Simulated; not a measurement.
# The potential across 1T-MgBr₂ under 1T-PtSe₂

1T-MgBr₂ under 1T-PtSe₂ between vacuum on both sides (PBE-D3(BJ), 12 × 12 k-points in the plane). The curve is the electrostatic potential energy of an electron, averaged over planes parallel to the surface; zero is the valence edge.

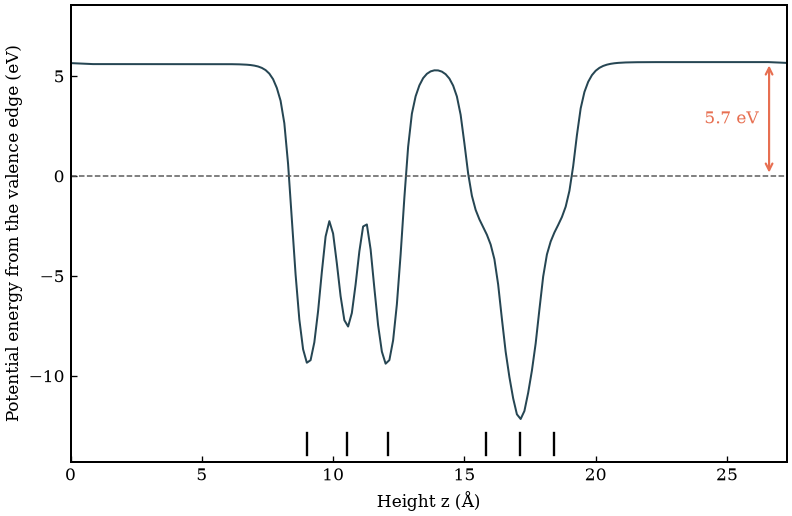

Away from the layers the potential is flat, and its height above the valence edge is the ionisation energy: 5.7 eV on the upper face and 5.6 eV on the lower one. The ticks at the foot mark the six atomic layers, 9.4 Å from the first to the last. Near the atoms the curve depends on how their cores are smoothed; only its flat parts count here. PBE puts the valence edge too high as a rule, so measured ionisation energies tend to be larger. Both sheets share one cell in the plane, so at least one of them is strained.

Values given without a source come from calculations.

Cost of the run (SCF, bands and DOS, PBE-D3(BJ), MgPtSe2Br2, 6 atoms, k-mesh 12×12×1, cutoff 420 eV): 64 s of wall time on 4 threads of AMD EPYC (Zen 3), shared host.
